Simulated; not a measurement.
# CH3AlFO2 (doublet): what the fields show

```
atom    x (Å)    y (Å)    z (Å)
   C  -3.0157   1.4871   0.1369
  Al  -2.8234  -0.1960   1.5969
   F  -2.3353  -1.6301   0.9190
   O  -2.4476   0.2027   3.1936
   O  -4.0012   0.7782   0.7455
   H  -1.8780  -0.3077   3.7743
   H  -2.8152   2.5087   0.4977
   H  -2.7764   1.2493  -0.9127
```

Geometry: r2SCAN-D4/def2-SVP.

Method: isolated molecule in a Gaussian basis; Kohn-Sham density functional theory, functional PBE0.

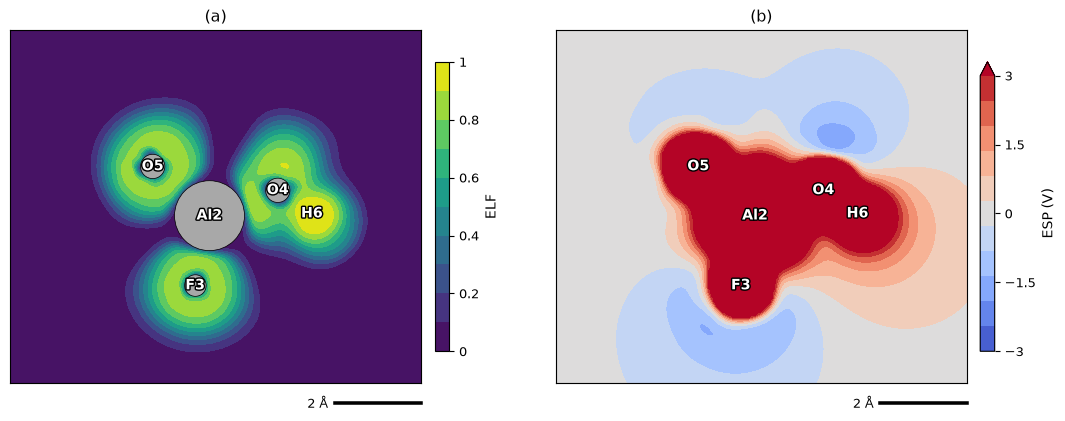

Figure 1. (a) electron localisation function; (b) electrostatic potential on the plane of atoms Al2, O4 and H6. Grey discs cover the atomic cores in the ELF map.

> What do the fields say about this system?

The plane passes through Al, F, O and H nuclei.
Al–F (1.66 Å): the ELF peaks at about 0.85 in the valence shell of F, 0.6 Å from its nucleus, and is about 0.40 at the midpoint.
Al–O (1.69 Å): the ELF peaks at about 0.85 in the valence shell of O, 0.7 Å from its nucleus, and is about 0.40 at the midpoint.
O–H (0.96 Å): the ELF climbs to about 1 towards the hydrogen, as it does in any bond to H (an ordinary covalent bond to hydrogen).
Al–O (1.75 Å): the ELF peaks at about 0.85 in the valence shell of O, 0.6 Å from its nucleus, and is about 0.45 at the midpoint.
The ELF also peaks beside F3, O5 and O4, away from the bonds: non-bonding electrons, paired or unpaired.
In this plane, outside the dense part of the molecule, the potential is most negative (−1.7 V) near O4.

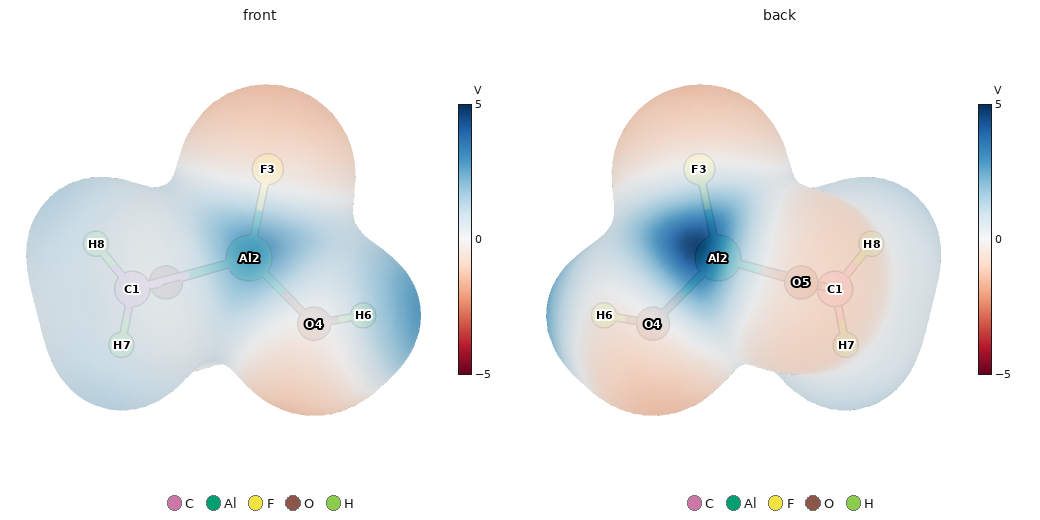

Figure 2. The electrostatic potential painted on the density surface at 0.002 e/bohr³, seen from the front and from behind; the colour scale runs from red (negative) to blue (positive).

> Where is the surface potential most negative and most positive?

The most negative region (about −1.3 V) lies over F3 and O4, the most positive (about +4.4 V) over Al2.

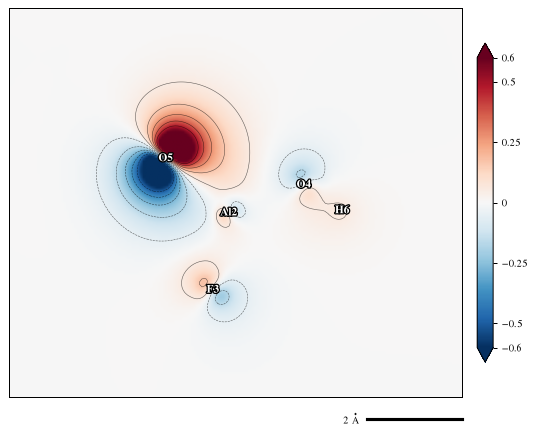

Figure 3. One frontier orbital on the plane of atoms Al2, O4 and H6 (values in Å⁻³ᐟ²; the overall sign is arbitrary).

> Which orbital is it: HOMO (β) or LUMO (β)?

The HOMO (β), at −8.75 eV. It lies mainly on O5 (about 60 %), C1 (about 15 %), H7 (about 10 %) and H8 (about 10 %).

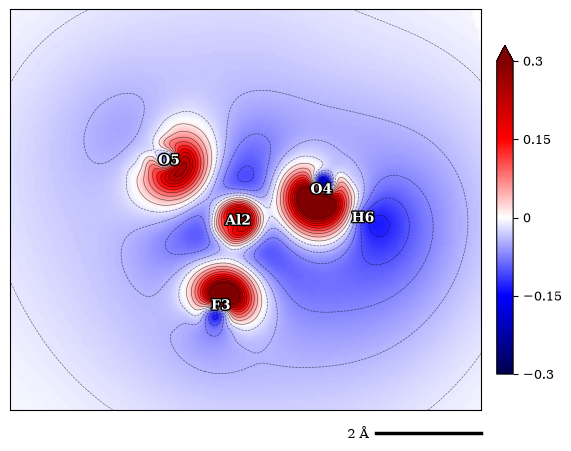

Figure 4. One frontier orbital on the plane of atoms Al2, O4 and H6 (values in Å⁻³ᐟ²; the overall sign is arbitrary).

> Which orbital is it: HOMO (α) or LUMO (α)?

The LUMO (α), at −0.91 eV. By Hirshfeld shares it lies mainly on Al2 (about 60 %), H6 (about 10 %), O4 (about 10 %), C1 (about 5 %) and F3 (about 5 %).

The run behind this (8 atoms in its input) took 6 s (wall time) on 2 threads of Intel Xeon 6975P-C (Granite Rapids). Launch command: `dft run input.yaml --threads 2 --pin off --max-ram 4350MiB --events-out events.jsonl --progress --plain --runs-dir runs`. The host was shared, so the time is rough. The program was a development build.
